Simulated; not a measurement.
## Molecular dynamics of C₂H₆BF (part 1 of 4)

System: C₂H₆BF.
Method: RKS B3LYP-D4/6-31G*.

It belongs to a series of runs on one base structure; here: dynamics from the start. Figures and captions count atoms from 1; the log counts them from 0 in places.

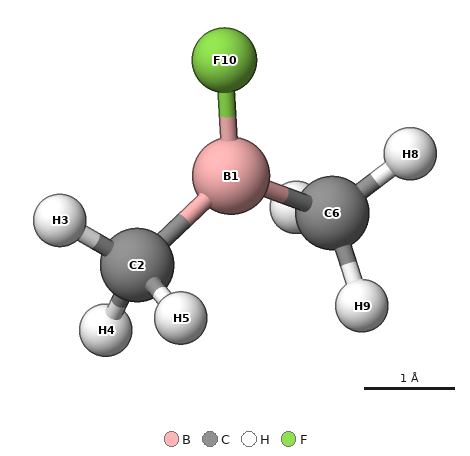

Figure 1. The structure as given in the input (ball-and-stick view, seen at a tilt; atoms are numbered from 1 in the order of the input). Bond lengths as drawn: B–C 1.57 Å, B–F 1.34 Å and C–H 1.09 to 1.10 Å.

**The input**
```yaml
crystal:
  periodic: [false, false, false]
  atoms:
    - { symbol: B, position_ang: [0.038689, 0.005788, 0.023627] }
    - { symbol: C, position_ang: [-0.023752, -0.021565, 1.594994] }
    - { symbol: H, position_ang: [-1.003898, -0.312577, 1.986581] }
    - { symbol: H, position_ang: [0.743117, -0.679312, 2.022984] }
    - { symbol: H, position_ang: [0.200118, 0.985748, 1.979053] }
    - { symbol: C, position_ang: [1.374893, 0.026169, -0.806843] }
    - { symbol: H, position_ang: [1.69478, -1.013335, -0.981071] }
    - { symbol: H, position_ang: [1.257199, 0.489721, -1.7925] }
    - { symbol: H, position_ang: [2.19904, 0.515032, -0.275037] }
    - { symbol: F, position_ang: [-1.118186, 0.004232, -0.656089] }
basis:
  gaussian: { orbitals: "6-31G*" }
hamiltonian:
  xc: b3lyp
  dispersion: d4
md:
  timestep: 0.5
  n_steps: 100
  ensemble: nve
  temperature: 300.0
  initial_velocities: maxwell_boltzmann
  seed: 926097
```

Run on 1 thread of Arm Neoverse V1, 24 GiB of memory available, shared host.

Launched with:
```bash
dft run input.yaml --threads 1 --pin off --max-ram 2048MiB --backend cpu --events-out ev --progress --plain --runs-dir out
```

**What the program printed**
```
Engine: dft, aarch64-unknown-linux-gnu
Functional definition: B3LYP
  parameter a0 = 0.2
  parameter ax = 0.72
  parameter ac = 0.81
  exchange = (1 - a0 - ax)*slater_x + ax*b88_x + a0*exact_x
  correlation = (1 - ac)*vwn_rpa_c + ac*lyp_c
831 factors; integrals over basis functions are off by at most 3.9e-4 eV
mean field evaluation 1: about -5560.2118 eV, gradient 5.7e1 eV
mean field evaluation 2: about -5558.8012 eV, gradient 6.1e1 eV
mean field evaluation 4: about -5567.3192 eV, gradient 2.4e0 eV
mean field evaluation 8: about -5567.3227 eV, gradient 2.3e-2 eV
mean field -5567.32272852 eV, -204.5953366061 hartree, gradient 6.0e-5 eV, S^2 0.000000; 0 other end points of the search recorded, 0 dependent functions left out
the calculation of the forces begins
reference -5567.32289983 eV, -204.5953429017 hartree; 16, 16 occupied and 56, 56 virtual orbitals, 831 factors
md step     0: t =     0.00 fs  T =   300.0 K  F+E_penalty+E_count = -5567.53491898 eV  E_kin = 0.310224 eV  conserved = -5567.22469498 eV  (23 SCF iters)
these checks for a lower state are left out or cut short: starts, cluster_reference, orbital_swaps, neighbouring_geometries, increment
831 factors; integrals over basis functions are off by at most 4.0e-4 eV
mean field evaluation 16: about -5567.3167 eV, gradient 2.6e-3 eV
mean field -5567.31135373 eV, -204.5949185904 hartree, gradient 3.1e-5 eV, S^2 0.000000; 0 other end points of the search recorded, 0 dependent functions left out
the calculation of the forces begins
reference -5567.31152525 eV, -204.5949248937 hartree; 16, 16 occupied and 56, 56 virtual orbitals, 831 factors
md step     1: t =     0.50 fs  T =   289.3 K  F+E_penalty+E_count = -5567.52359888 eV  E_kin = 0.299189 eV  conserved = -5567.22440964 eV  (24 SCF iters, 3 dispersion substeps)
[... from here on the SCF iterations and repeated set-up lines of each step are left out, up to the last step ...]
md step     2: t =     1.00 fs  T =   260.8 K  F+E_penalty+E_count = -5567.49351645 eV  E_kin = 0.269698 eV  conserved = -5567.22381835 eV  (24 SCF iters, 3 dispersion substeps)
md step     3: t =     1.50 fs  T =   223.0 K  F+E_penalty+E_count = -5567.45375451 eV  E_kin = 0.230644 eV  conserved = -5567.22311029 eV  (24 SCF iters, 3 dispersion substeps)
md step     4: t =     2.00 fs  T =   186.5 K  F+E_penalty+E_count = -5567.41532176 eV  E_kin = 0.192823 eV  conserved = -5567.22249902 eV  (25 SCF iters, 3 dispersion substeps)
md step     5: t =     2.50 fs  T =   160.1 K  F+E_penalty+E_count = -5567.38776505 eV  E_kin = 0.165599 eV  conserved = -5567.22216582 eV  (25 SCF iters, 3 dispersion substeps)
md step     6: t =     3.00 fs  T =   149.1 K  F+E_penalty+E_count = -5567.37632850 eV  E_kin = 0.154138 eV  conserved = -5567.22219017 eV  (25 SCF iters, 3 dispersion substeps)
md step     7: t =     3.50 fs  T =   153.0 K  F+E_penalty+E_count = -5567.38068960 eV  E_kin = 0.158167 eV  conserved = -5567.22252276 eV  (25 SCF iters, 3 dispersion substeps)
md step     8: t =     4.00 fs  T =   167.0 K  F+E_penalty+E_count = -5567.39566936 eV  E_kin = 0.172641 eV  conserved = -5567.22302826 eV  (24 SCF iters, 3 dispersion substeps)
md step     9: t =     4.50 fs  T =   183.5 K  F+E_penalty+E_count = -5567.41330435 eV  E_kin = 0.189745 eV  conserved = -5567.22355911 eV  (24 SCF iters, 3 dispersion substeps)
md step    10: t =     5.00 fs  T =   194.6 K  F+E_penalty+E_count = -5567.42520668 eV  E_kin = 0.201210 eV  conserved = -5567.22399669 eV  (24 SCF iters, 3 dispersion substeps)
md step    11: t =     5.50 fs  T =   193.7 K  F+E_penalty+E_count = -5567.42456328 eV  E_kin = 0.200321 eV  conserved = -5567.22424209 eV  (24 SCF iters, 3 dispersion substeps)
md step    12: t =     6.00 fs  T =   177.6 K  F+E_penalty+E_count = -5567.40781793 eV  E_kin = 0.183622 eV  conserved = -5567.22419559 eV  (24 SCF iters, 3 dispersion substeps)
md step    13: t =     6.50 fs  T =   147.4 K  F+E_penalty+E_count = -5567.37622583 eV  E_kin = 0.152443 eV  conserved = -5567.22378313 eV  (24 SCF iters, 3 dispersion substeps)
md step    14: t =     7.00 fs  T =   110.0 K  F+E_penalty+E_count = -5567.33681435 eV  E_kin = 0.113766 eV  conserved = -5567.22304816 eV  (24 SCF iters, 3 dispersion substeps)
md step    15: t =     7.50 fs  T =    76.6 K  F+E_penalty+E_count = -5567.30142214 eV  E_kin = 0.079183 eV  conserved = -5567.22223895 eV  (25 SCF iters, 3 dispersion substeps)
md step    16: t =     8.00 fs  T =    58.9 K  F+E_penalty+E_count = -5567.28270562 eV  E_kin = 0.060954 eV  conserved = -5567.22175147 eV  (22 SCF iters, 3 dispersion substeps)
md step    17: t =     8.50 fs  T =    64.1 K  F+E_penalty+E_count = -5567.28815110 eV  E_kin = 0.066270 eV  conserved = -5567.22188114 eV  (21 SCF iters, 3 dispersion substeps)
md step    18: t =     9.00 fs  T =    90.1 K  F+E_penalty+E_count = -5567.31573317 eV  E_kin = 0.093150 eV  conserved = -5567.22258302 eV  (25 SCF iters, 3 dispersion substeps)
md step    19: t =     9.50 fs  T =   126.8 K  F+E_penalty+E_count = -5567.35459759 eV  E_kin = 0.131097 eV  conserved = -5567.22350034 eV  (25 SCF iters, 3 dispersion substeps)
md step    20: t =    10.00 fs  T =   160.7 K  F+E_penalty+E_count = -5567.39037290 eV  E_kin = 0.166147 eV  conserved = -5567.22422595 eV  (24 SCF iters, 3 dispersion substeps)
md step    21: t =    10.50 fs  T =   180.7 K  F+E_penalty+E_count = -5567.41139869 eV  E_kin = 0.186875 eV  conserved = -5567.22452382 eV  (24 SCF iters, 3 dispersion substeps)
md step    22: t =    11.00 fs  T =   182.0 K  F+E_penalty+E_count = -5567.41255309 eV  E_kin = 0.188188 eV  conserved = -5567.22436478 eV  (24 SCF iters, 3 dispersion substeps)
md step    23: t =    11.50 fs  T =   166.4 K  F+E_penalty+E_count = -5567.39592609 eV  E_kin = 0.172070 eV  conserved = -5567.22385619 eV  (24 SCF iters, 3 dispersion substeps)
md step    24: t =    12.00 fs  T =   141.2 K  F+E_penalty+E_count = -5567.36923608 eV  E_kin = 0.146057 eV  conserved = -5567.22317887 eV  (24 SCF iters, 3 dispersion substeps)
md step    25: t =    12.50 fs  T =   116.4 K  F+E_penalty+E_count = -5567.34296580 eV  E_kin = 0.120416 eV  conserved = -5567.22254955 eV  (24 SCF iters, 3 dispersion substeps)
md step    26: t =    13.00 fs  T =   101.3 K  F+E_penalty+E_count = -5567.32691317 eV  E_kin = 0.104744 eV  conserved = -5567.22216876 eV  (25 SCF iters, 3 dispersion substeps)
md step    27: t =    13.50 fs  T =   101.4 K  F+E_penalty+E_count = -5567.32704100 eV  E_kin = 0.104896 eV  conserved = -5567.22214550 eV  (25 SCF iters, 3 dispersion substeps)
md step    28: t =    14.00 fs  T =   117.3 K  F+E_penalty+E_count = -5567.34376060 eV  E_kin = 0.121309 eV  conserved = -5567.22245192 eV  (25 SCF iters, 3 dispersion substeps)
md step    29: t =    14.50 fs  T =   144.4 K  F+E_penalty+E_count = -5567.37230504 eV  E_kin = 0.149350 eV  conserved = -5567.22295462 eV  (25 SCF iters, 3 dispersion substeps)
md step    30: t =    15.00 fs  T =   175.3 K  F+E_penalty+E_count = -5567.40474563 eV  E_kin = 0.181250 eV  conserved = -5567.22349532 eV  (24 SCF iters, 3 dispersion substeps)
md step    31: t =    15.50 fs  T =   201.7 K  F+E_penalty+E_count = -5567.43248015 eV  E_kin = 0.208530 eV  conserved = -5567.22395036 eV  (24 SCF iters, 3 dispersion substeps)
md step    32: t =    16.00 fs  T =   216.7 K  F+E_penalty+E_count = -5567.44829019 eV  E_kin = 0.224058 eV  conserved = -5567.22423237 eV  (24 SCF iters, 3 dispersion substeps)
md step    33: t =    16.50 fs  T =   216.2 K  F+E_penalty+E_count = -5567.44785586 eV  E_kin = 0.223592 eV  conserved = -5567.22426389 eV  (24 SCF iters, 3 dispersion substeps)
md step    34: t =    17.00 fs  T =   200.2 K  F+E_penalty+E_count = -5567.43101913 eV  E_kin = 0.207041 eV  conserved = -5567.22397808 eV  (24 SCF iters, 3 dispersion substeps)
md step    35: t =    17.50 fs  T =   173.4 K  F+E_penalty+E_count = -5567.40270267 eV  E_kin = 0.179322 eV  conserved = -5567.22338114 eV  (24 SCF iters, 3 dispersion substeps)
md step    36: t =    18.00 fs  T =   145.0 K  F+E_penalty+E_count = -5567.37257481 eV  E_kin = 0.149938 eV  conserved = -5567.22263636 eV  (25 SCF iters, 3 dispersion substeps)
md step    37: t =    18.50 fs  T =   126.0 K  F+E_penalty+E_count = -5567.35233659 eV  E_kin = 0.130273 eV  conserved = -5567.22206331 eV  (25 SCF iters, 3 dispersion substeps)
md step    38: t =    19.00 fs  T =   124.6 K  F+E_penalty+E_count = -5567.35081877 eV  E_kin = 0.128846 eV  conserved = -5567.22197326 eV  (24 SCF iters, 3 dispersion substeps)
md step    39: t =    19.50 fs  T =   142.1 K  F+E_penalty+E_count = -5567.36936659 eV  E_kin = 0.146926 eV  conserved = -5567.22244046 eV  (24 SCF iters, 3 dispersion substeps)
md step    40: t =    20.00 fs  T =   171.7 K  F+E_penalty+E_count = -5567.40076805 eV  E_kin = 0.177531 eV  conserved = -5567.22323678 eV  (24 SCF iters, 3 dispersion substeps)
md step    41: t =    20.50 fs  T =   201.8 K  F+E_penalty+E_count = -5567.43264627 eV  E_kin = 0.208648 eV  conserved = -5567.22399856 eV  (24 SCF iters, 3 dispersion substeps)
md step    42: t =    21.00 fs  T =   221.0 K  F+E_penalty+E_count = -5567.45296209 eV  E_kin = 0.228517 eV  conserved = -5567.22444507 eV  (24 SCF iters, 3 dispersion substeps)
md step    43: t =    21.50 fs  T =   222.4 K  F+E_penalty+E_count = -5567.45443335 eV  E_kin = 0.229964 eV  conserved = -5567.22446962 eV  (23 SCF iters, 3 dispersion substeps)
md step    44: t =    22.00 fs  T =   205.3 K  F+E_penalty+E_count = -5567.43637286 eV  E_kin = 0.212263 eV  conserved = -5567.22411028 eV  (23 SCF iters, 3 dispersion substeps)
md step    45: t =    22.50 fs  T =   174.8 K  F+E_penalty+E_count = -5567.40420668 eV  E_kin = 0.180708 eV  conserved = -5567.22349887 eV  (23 SCF iters, 3 dispersion substeps)
md step    46: t =    23.00 fs  T =   139.8 K  F+E_penalty+E_count = -5567.36740258 eV  E_kin = 0.144572 eV  conserved = -5567.22283031 eV  (23 SCF iters, 3 dispersion substeps)
md step    47: t =    23.50 fs  T =   110.3 K  F+E_penalty+E_count = -5567.33637057 eV  E_kin = 0.114050 eV  conserved = -5567.22232035 eV  (25 SCF iters, 3 dispersion substeps)
md step    48: t =    24.00 fs  T =    93.8 K  F+E_penalty+E_count = -5567.31907462 eV  E_kin = 0.096945 eV  conserved = -5567.22212940 eV  (25 SCF iters, 3 dispersion substeps)
md step    49: t =    24.50 fs  T =    93.1 K  F+E_penalty+E_count = -5567.31853943 eV  E_kin = 0.096250 eV  conserved = -5567.22228929 eV  (22 SCF iters, 3 dispersion substeps)
md step    50: t =    25.00 fs  T =   106.0 K  F+E_penalty+E_count = -5567.33231696 eV  E_kin = 0.109616 eV  conserved = -5567.22270118 eV  (24 SCF iters, 3 dispersion substeps)
md step    51: t =    25.50 fs  T =   126.4 K  F+E_penalty+E_count = -5567.35395050 eV  E_kin = 0.130742 eV  conserved = -5567.22320812 eV  (23 SCF iters, 3 dispersion substeps)
md step    52: t =    26.00 fs  T =   146.7 K  F+E_penalty+E_count = -5567.37539359 eV  E_kin = 0.151719 eV  conserved = -5567.22367502 eV  (23 SCF iters, 3 dispersion substeps)
md step    53: t =    26.50 fs  T =   159.7 K  F+E_penalty+E_count = -5567.38920290 eV  E_kin = 0.165189 eV  conserved = -5567.22401420 eV  (23 SCF iters, 3 dispersion substeps)
md step    54: t =    27.00 fs  T =   160.4 K  F+E_penalty+E_count = -5567.39006920 eV  E_kin = 0.165910 eV  conserved = -5567.22415921 eV  (24 SCF iters, 3 dispersion substeps)
md step    55: t =    27.50 fs  T =   146.9 K  F+E_penalty+E_count = -5567.37597548 eV  E_kin = 0.151935 eV  conserved = -5567.22404015 eV  (24 SCF iters, 3 dispersion substeps)
md step    56: t =    28.00 fs  T =   121.5 K  F+E_penalty+E_count = -5567.34926158 eV  E_kin = 0.125651 eV  conserved = -5567.22361031 eV  (24 SCF iters, 3 dispersion substeps)
md step    57: t =    28.50 fs  T =    91.1 K  F+E_penalty+E_count = -5567.31715581 eV  E_kin = 0.094227 eV  conserved = -5567.22292891 eV  (25 SCF iters, 3 dispersion substeps)
md step    58: t =    29.00 fs  T =    66.1 K  F+E_penalty+E_count = -5567.29060240 eV  E_kin = 0.068375 eV  conserved = -5567.22222761 eV  (25 SCF iters, 3 dispersion substeps)
md step    59: t =    29.50 fs  T =    56.8 K  F+E_penalty+E_count = -5567.28056332 eV  E_kin = 0.058717 eV  conserved = -5567.22184623 eV  (22 SCF iters, 3 dispersion substeps)
md step    60: t =    30.00 fs  T =    68.5 K  F+E_penalty+E_count = -5567.29288806 eV  E_kin = 0.070869 eV  conserved = -5567.22201952 eV  (21 SCF iters, 3 dispersion substeps)
md step    61: t =    30.50 fs  T =    98.8 K  F+E_penalty+E_count = -5567.32486841 eV  E_kin = 0.102179 eV  conserved = -5567.22268951 eV  (25 SCF iters, 3 dispersion substeps)
md step    62: t =    31.00 fs  T =   137.9 K  F+E_penalty+E_count = -5567.36612861 eV  E_kin = 0.142588 eV  conserved = -5567.22354054 eV  (24 SCF iters, 3 dispersion substeps)
md step    63: t =    31.50 fs  T =   173.2 K  F+E_penalty+E_count = -5567.40335954 eV  E_kin = 0.179145 eV  conserved = -5567.22421433 eV  (24 SCF iters, 3 dispersion substeps)
md step    64: t =    32.00 fs  T =   194.7 K  F+E_penalty+E_count = -5567.42582378 eV  E_kin = 0.201333 eV  conserved = -5567.22449036 eV  (24 SCF iters, 3 dispersion substeps)
md step    65: t =    32.50 fs  T =   197.8 K  F+E_penalty+E_count = -5567.42890897 eV  E_kin = 0.204585 eV  conserved = -5567.22432415 eV  (24 SCF iters, 3 dispersion substeps)
md step    66: t =    33.00 fs  T =   184.9 K  F+E_penalty+E_count = -5567.41496979 eV  E_kin = 0.191163 eV  conserved = -5567.22380702 eV  (24 SCF iters, 3 dispersion substeps)
md step    67: t =    33.50 fs  T =   163.3 K  F+E_penalty+E_count = -5567.39194560 eV  E_kin = 0.168820 eV  conserved = -5567.22312515 eV  (24 SCF iters, 3 dispersion substeps)
md step    68: t =    34.00 fs  T =   143.0 K  F+E_penalty+E_count = -5567.37040897 eV  E_kin = 0.147891 eV  conserved = -5567.22251808 eV  (24 SCF iters, 3 dispersion substeps)
md step    69: t =    34.50 fs  T =   133.1 K  F+E_penalty+E_count = -5567.35980076 eV  E_kin = 0.137601 eV  conserved = -5567.22219944 eV  (25 SCF iters, 3 dispersion substeps)
md step    70: t =    35.00 fs  T =   138.1 K  F+E_penalty+E_count = -5567.36511523 eV  E_kin = 0.142855 eV  conserved = -5567.22225980 eV  (25 SCF iters, 3 dispersion substeps)
md step    71: t =    35.50 fs  T =   157.5 K  F+E_penalty+E_count = -5567.38547350 eV  E_kin = 0.162844 eV  conserved = -5567.22262990 eV  (25 SCF iters, 3 dispersion substeps)
md step    72: t =    36.00 fs  T =   185.6 K  F+E_penalty+E_count = -5567.41511616 eV  E_kin = 0.191973 eV  conserved = -5567.22314326 eV  (25 SCF iters, 3 dispersion substeps)
md step    73: t =    36.50 fs  T =   215.0 K  F+E_penalty+E_count = -5567.44591719 eV  E_kin = 0.222277 eV  conserved = -5567.22363997 eV  (23 SCF iters, 3 dispersion substeps)
md step    74: t =    37.00 fs  T =   237.8 K  F+E_penalty+E_count = -5567.46991352 eV  E_kin = 0.245892 eV  conserved = -5567.22402196 eV  (23 SCF iters, 3 dispersion substeps)
md step    75: t =    37.50 fs  T =   248.3 K  F+E_penalty+E_count = -5567.48098632 eV  E_kin = 0.256750 eV  conserved = -5567.22423644 eV  (23 SCF iters, 3 dispersion substeps)
md step    76: t =    38.00 fs  T =   243.3 K  F+E_penalty+E_count = -5567.47584703 eV  E_kin = 0.251614 eV  conserved = -5567.22423344 eV  (24 SCF iters, 3 dispersion substeps)
md step    77: t =    38.50 fs  T =   223.3 K  F+E_penalty+E_count = -5567.45487453 eV  E_kin = 0.230918 eV  conserved = -5567.22395683 eV  (24 SCF iters, 3 dispersion substeps)
md step    78: t =    39.00 fs  T =   192.9 K  F+E_penalty+E_count = -5567.42287142 eV  E_kin = 0.199470 eV  conserved = -5567.22340130 eV  (24 SCF iters, 3 dispersion substeps)
md step    79: t =    39.50 fs  T =   160.7 K  F+E_penalty+E_count = -5567.38890987 eV  E_kin = 0.166211 eV  conserved = -5567.22269844 eV  (25 SCF iters, 3 dispersion substeps)
md step    80: t =    40.00 fs  T =   137.3 K  F+E_penalty+E_count = -5567.36408937 eV  E_kin = 0.141954 eV  conserved = -5567.22213503 eV  (25 SCF iters, 3 dispersion substeps)
md step    81: t =    40.50 fs  T =   130.6 K  F+E_penalty+E_count = -5567.35711069 eV  E_kin = 0.135096 eV  conserved = -5567.22201507 eV  (25 SCF iters, 3 dispersion substeps)
md step    82: t =    41.00 fs  T =   142.5 K  F+E_penalty+E_count = -5567.36976320 eV  E_kin = 0.147324 eV  conserved = -5567.22243870 eV  (24 SCF iters, 3 dispersion substeps)
md step    83: t =    41.50 fs  T =   166.6 K  F+E_penalty+E_count = -5567.39548947 eV  E_kin = 0.172280 eV  conserved = -5567.22320982 eV  (24 SCF iters, 3 dispersion substeps)
md step    84: t =    42.00 fs  T =   191.8 K  F+E_penalty+E_count = -5567.42232694 eV  E_kin = 0.198357 eV  conserved = -5567.22397029 eV  (23 SCF iters, 3 dispersion substeps)
md step    85: t =    42.50 fs  T =   206.9 K  F+E_penalty+E_count = -5567.43832860 eV  E_kin = 0.213913 eV  conserved = -5567.22441604 eV  (23 SCF iters, 3 dispersion substeps)
md step    86: t =    43.00 fs  T =   204.9 K  F+E_penalty+E_count = -5567.43631537 eV  E_kin = 0.211904 eV  conserved = -5567.22441160 eV  (24 SCF iters, 3 dispersion substeps)
md step    87: t =    43.50 fs  T =   185.8 K  F+E_penalty+E_count = -5567.41611718 eV  E_kin = 0.192128 eV  conserved = -5567.22398883 eV  (24 SCF iters, 3 dispersion substeps)
md step    88: t =    44.00 fs  T =   155.5 K  F+E_penalty+E_count = -5567.38415861 eV  E_kin = 0.160850 eV  conserved = -5567.22330829 eV  (24 SCF iters, 3 dispersion substeps)
md step    89: t =    44.50 fs  T =   124.1 K  F+E_penalty+E_count = -5567.35094195 eV  E_kin = 0.128326 eV  conserved = -5567.22261574 eV  (25 SCF iters, 3 dispersion substeps)
md step    90: t =    45.00 fs  T =   101.6 K  F+E_penalty+E_count = -5567.32719250 eV  E_kin = 0.105029 eV  conserved = -5567.22216377 eV  (25 SCF iters, 3 dispersion substeps)
md step    91: t =    45.50 fs  T =    94.6 K  F+E_penalty+E_count = -5567.31994820 eV  E_kin = 0.097849 eV  conserved = -5567.22209918 eV  (25 SCF iters, 3 dispersion substeps)
md step    92: t =    46.00 fs  T =   104.3 K  F+E_penalty+E_count = -5567.33028051 eV  E_kin = 0.107887 eV  conserved = -5567.22239383 eV  (25 SCF iters, 3 dispersion substeps)
md step    93: t =    46.50 fs  T =   126.5 K  F+E_penalty+E_count = -5567.35364738 eV  E_kin = 0.130761 eV  conserved = -5567.22288664 eV  (25 SCF iters, 3 dispersion substeps)
md step    94: t =    47.00 fs  T =   153.7 K  F+E_penalty+E_count = -5567.38228499 eV  E_kin = 0.158888 eV  conserved = -5567.22339745 eV  (24 SCF iters, 3 dispersion substeps)
md step    95: t =    47.50 fs  T =   178.1 K  F+E_penalty+E_count = -5567.40800292 eV  E_kin = 0.184194 eV  conserved = -5567.22380873 eV  (24 SCF iters, 3 dispersion substeps)
md step    96: t =    48.00 fs  T =   193.5 K  F+E_penalty+E_count = -5567.42414754 eV  E_kin = 0.200082 eV  conserved = -5567.22406547 eV  (24 SCF iters, 3 dispersion substeps)
md step    97: t =    48.50 fs  T =   195.8 K  F+E_penalty+E_count = -5567.42664431 eV  E_kin = 0.202516 eV  conserved = -5567.22412872 eV  (23 SCF iters, 3 dispersion substeps)
md step    98: t =    49.00 fs  T =   184.5 K  F+E_penalty+E_count = -5567.41471322 eV  E_kin = 0.190765 eV  conserved = -5567.22394834 eV  (24 SCF iters, 3 dispersion substeps)
md step    99: t =    49.50 fs  T =   162.5 K  F+E_penalty+E_count = -5567.39158575 eV  E_kin = 0.168086 eV  conserved = -5567.22350000 eV  (24 SCF iters, 3 dispersion substeps)
these checks for a lower state are left out or cut short: starts, cluster_reference, orbital_swaps, neighbouring_geometries, increment
831 factors; integrals over basis functions are off by at most 4.3e-4 eV
mean field -5567.15261086 eV, -204.5890848974 hartree, gradient 3.1e-5 eV, S^2 0.000000; 0 other end points of the search recorded, 0 dependent functions left out
the calculation of the forces begins
reference -5567.15278112 eV, -204.5890911544 hartree; 16, 16 occupied and 56, 56 virtual orbitals, 831 factors
831 factors; integrals over basis functions are off by at most 4.3e-4 eV
mean field -5567.15261086 eV, -204.5890848974 hartree, gradient 3.1e-5 eV, S^2 0.000000; 1 other end points of the search recorded, 0 dependent functions left out
the calculation of the forces begins
reference -5567.15278112 eV, -204.5890911544 hartree; 16, 16 occupied and 56, 56 virtual orbitals, 831 factors
md step   100: t =    50.00 fs  T =   137.1 K  F+E_penalty+E_count = -5567.36467459 eV  E_kin = 0.141807 eV  conserved = -5567.22286786 eV  (24 SCF iters, 3 dispersion substeps)
```

Cost: the B3LYP-D4/6-31G* dynamics run behind this (10 atoms in its input) needed 4.1 min of wall time on one thread of Arm Neoverse V1. The machine was shared, and the program was a development build.
